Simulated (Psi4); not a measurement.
# Single-point calculation, with input and output: AlH2O2F

The run: single-point calculation of AlH2O2F, SMILES [OH][Al]([OH])[F]. Method and program: HF/aug-cc-pVDZ, RHF (Psi4 1.11).

The geometry comes from this level: PBE0-D4/def2-TZVP.

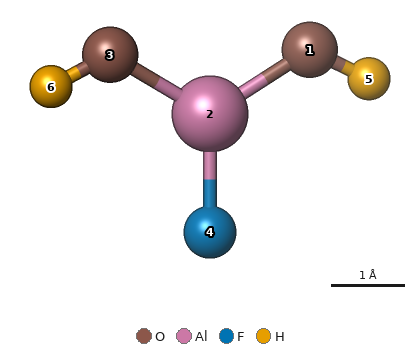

**Figure 1.** The structure (ball-and-stick view, seen at a tilt; atoms are numbered from 1 in the order of the input). Sticks mark near contacts. Bond lengths as drawn: Al–F 1.65 Å, Al–O 1.68 Å and H–O 0.96 Å.

### Results in brief

```json
{"quantity": "outcome", "value": "converged"}
{"quantity": "total energy", "value": "−492.481340 hartree"}
{"quantity": "basis functions", "value": "114"}
{"quantity": "HOMO", "value": "−13.73 eV"}
{"quantity": "LUMO", "value": "0.71 eV"}
{"quantity": "dipole moment", "value": "0.88 D"}
{"quantity": "hardware", "value": "1 thread of AMD EPYC (Zen 5), 16 GiB of memory available, shared host"}
{"quantity": "wall time", "value": "1.8 s"}
{"quantity": "peak memory", "value": "0.28 GiB"}
```

### Input (calc.py)
```python
import psi4

psi4.set_memory(1600000000)
psi4.set_num_threads(1)
psi4.core.set_output_file('psi4.out', False)

m = psi4.geometry("""
0 1
O     -0.572600     1.327600    -0.678800
Al    -0.045500    -0.145500    -0.067500
O      1.058000    -0.139600     1.199000
F     -0.598500    -1.564400    -0.695900
H     -1.198300     1.397500    -1.397100
H      1.399100    -0.939600     1.594000
units angstrom
symmetry c1
""")

psi4.set_options({
    'basis': 'aug-cc-pVDZ',
    'reference': 'rhf',
    'scf_type': 'df',
    'scf_initial_accelerator': 'ediis',
})

E, wfn = psi4.energy('hf', return_wfn=True)
print(f'total energy {E:.8f} hartree = {E * 27.211386:.5f} eV')
```

Launch command:
```bash
python calc.py
```

### Output
```
=> Loading Basis Set <=

    Name: AUG-CC-PVDZ
    Role: ORBITAL
    Keyword: BASIS

         ---------------------------------------------------------
                                   SCF
                              RHF Reference
                        1 Threads,   1525 MiB Core
         ---------------------------------------------------------

  ==> Geometry <==

    Molecular point group: c1
    Full point group: C1

    Geometry (in Angstrom), charge = 0, multiplicity = 1:

       Center              X                  Y                   Z               Mass
    ------------   -----------------  -----------------  -----------------  -----------------
         O           -0.514690678332     1.504925741828    -0.597244546562    15.994914619570
         AL           0.012409321668     0.031825741828     0.014055453438    26.981538530000
         O            1.115909321668     0.037725741828     1.280555453438    15.994914619570
         F           -0.540590678332    -1.387074258172    -0.614344546562    18.998403162730
         H           -1.140390678332     1.574825741828    -1.315544546562     1.007825032230
         H            1.457009321668    -0.762274258172     1.675555453438     1.007825032230

  Running in c1 symmetry.

  Rotational constants: A =      0.22352  B =      0.21797  C =      0.11036 [cm^-1]
  Rotational constants: A =   6701.10426  B =   6534.46854  C =   3308.36872 [MHz]
  Nuclear repulsion =  161.360137223680454

  Charge       = 0
  Multiplicity = 1
  Electrons    = 40
  Nalpha       = 20
  Nbeta        = 20

  ==> Algorithm <==

  SCF Algorithm Type is DF.
  DIIS enabled.
  MOM disabled.
  Fractional occupation disabled.
  Guess Type is SAD.
  Energy threshold   = 1.00e-06
  Density threshold  = 1.00e-06
  Integral threshold = 1.00e-12

  ==> Primary Basis <==

  Basis Set: AUG-CC-PVDZ
    Blend: AUG-CC-PVDZ
    Number of shells: 48
    Number of basis functions: 114
    Number of Cartesian functions: 122
    Spherical Harmonics?: true
    Max angular momentum: 2

   => Loading Basis Set <=

    Name: (AUG-CC-PVDZ AUX)
    Role: JKFIT
    Keyword: DF_BASIS_SCF

  ==> Integral Setup <==

  DFHelper Memory: AOs need 0.047 GiB; user supplied 1.118 GiB.
  SCF_SUBTYPE=INCORE selected. In-core MEM_DF algorithm will be used.
  Using in-core AOs.

  ==> MemDFJK: Density-Fitted J/K Matrices <==

    J tasked:                   Yes
    K tasked:                   Yes
    wK tasked:                   No
    Memory [MiB]:              1144
    Algorithm:                 Core
    Schwarz Cutoff:           1E-12
    Mask sparsity (%):       0.0000
    Fitting Condition:        1E-10

   => Auxiliary Basis Set <=

  Basis Set: (AUG-CC-PVDZ AUX)
    Blend: AUG-CC-PVDZ-JKFIT
    Number of shells: 148
    Number of basis functions: 450
    Number of Cartesian functions: 523
    Spherical Harmonics?: true
    Max angular momentum: 3

  Minimum eigenvalue in the overlap matrix is 2.3696202288E-04.
  Reciprocal condition number of the overlap matrix is 3.2915967612E-05.
    Using symmetric orthogonalization.

  ==> Pre-Iterations <==

  SCF Guess: Superposition of Atomic Densities via on-the-fly atomic UHF (no occupation information).

   -------------------------
    Irrep   Nso     Nmo
   -------------------------
     A        114     114
   -------------------------
    Total     114     114
   -------------------------

  ==> Iterations <==

                           Total Energy        Delta E     RMS |[F,P]|

   @DF-RHF iter SAD:  -490.87880336721480   -4.90879e+02   0.00000e+00
   @DF-RHF iter   1:  -492.24211125505394   -1.36331e+00   7.00565e-03 DIIS/EDIIS
   @DF-RHF iter   2:  -492.37598493904250   -1.33874e-01   4.84224e-03 DIIS/EDIIS
   @DF-RHF iter   3:  -492.48070783973372   -1.04723e-01   2.63317e-04 DIIS/EDIIS
   @DF-RHF iter   4:  -492.48127887535361   -5.71036e-04   9.73132e-05 DIIS
   @DF-RHF iter   5:  -492.48133276576726   -5.38904e-05   2.68414e-05 DIIS
   @DF-RHF iter   6:  -492.48133911998826   -6.35422e-06   6.14209e-06 DIIS
   @DF-RHF iter   7:  -492.48133966400263   -5.44014e-07   1.17810e-06 DIIS
   @DF-RHF iter   8:  -492.48133968902061   -2.50180e-08   2.32033e-07 DIIS
  Energy and wave function converged.

  ==> Post-Iterations <==

    Orbital Energies [Eh]
    ---------------------

    Doubly Occupied:

       1A    -58.519914     2A    -26.275259     3A    -20.563315
       4A    -20.563306     5A     -4.932421     6A     -3.249459
       7A     -3.248204     8A     -3.247272     9A     -1.553195
      10A     -1.329760    11A     -1.320150    12A     -0.724195
      13A     -0.678388    14A     -0.671028    15A     -0.635165
      16A     -0.631584    17A     -0.542509    18A     -0.530634
      19A     -0.523411    20A     -0.504556

    Virtual:

      21A      0.026215    22A      0.028751    23A      0.034587
      24A      0.043591    25A      0.069642    26A      0.088225
      27A      0.135423    28A      0.136382    29A      0.155526
      30A      0.166485    31A      0.175741    32A      0.179795
      33A      0.180166    34A      0.204947    35A      0.215731
      36A      0.257226    37A      0.258879    38A      0.263537
      39A      0.278371    40A      0.279069    41A      0.286523
      42A      0.336277    43A      0.361473    44A      0.377473
      45A      0.402857    46A      0.416849    47A      0.418898
      48A      0.432850    49A      0.463144    50A      0.473760
      51A      0.491091    52A      0.498209    53A      0.521508
      54A      0.546220    55A      0.568276    56A      0.568747
      57A      0.605158    58A      0.623160    59A      0.640439
      60A      0.712540    61A      0.713221    62A      0.749908
      63A      0.941975    64A      0.985853    65A      0.994292
      66A      1.083166    67A      1.112701    68A      1.123984
      69A      1.158405    70A      1.179866    71A      1.196748
      72A      1.238458    73A      1.241410    74A      1.274077
      75A      1.409312    76A      1.472025    77A      1.493743
      78A      1.544420    79A      1.545174    80A      1.566946
      81A      1.649145    82A      1.650418    83A      1.716454
      84A      1.748798    85A      1.845183    86A      1.900866
      87A      2.068646    88A      2.125071    89A      2.160981
      90A      2.187631    91A      2.373467    92A      2.407811
      93A      2.443789    94A      2.482819    95A      2.719523
      96A      2.741767    97A      2.949848    98A      2.977396
      99A      3.195386   100A      3.654087   101A      3.697860
     102A      3.727682   103A      3.731055   104A      3.742614
     105A      3.753946   106A      3.779890   107A      3.792708
     108A      4.264396   109A      4.312111   110A      4.931468
     111A      4.984277   112A      5.022634   113A      5.078352
     114A      5.159341

    Final Occupation by Irrep:
              A
    DOCC [    20 ]
    NA   [    20 ]
    NB   [    20 ]

  @DF-RHF Final Energy:  -492.48133968902061

   => Energetics <=

    Nuclear Repulsion Energy =            161.3601372236804536
    One-Electron Energy =               -1007.1954958538598248
    Two-Electron Energy =                 353.3540189411587562
    Total Energy =                       -492.4813396890206150

Computation Completed

Properties will be evaluated at   0.000000,   0.000000,   0.000000 [a0]

Properties computed using the SCF density matrix

 Multipole Moments:

 ------------------------------------------------------------------------------------
     Multipole            Electronic (a.u.)      Nuclear  (a.u.)        Total (a.u.)
 ------------------------------------------------------------------------------------

 L = 1.  Multiply by 2.5417464519 to convert [e a0] to [Debye]
 Dipole X            :         -0.9147121            0.7981690           -0.1165431
 Dipole Y            :         -2.3470449            2.0481412           -0.2989036
 Dipole Z            :         -1.0398576            0.9072918           -0.1325658
 Magnitude           :                                                    0.3471302

 ------------------------------------------------------------------------------------

	total time  =          1 seconds =       0.02 minutes
```

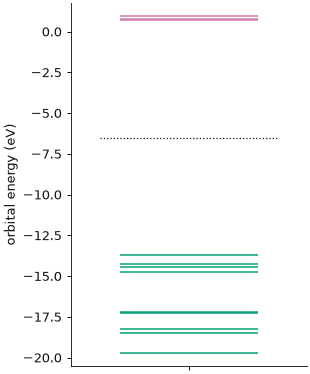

**Figure 2.** Orbital energies near the frontier; the dotted line parts filled from empty levels, and levels within 0.02 eV of each other stand side by side. Highest filled −13.73 eV, lowest empty 0.71 eV, 14.44 eV apart.
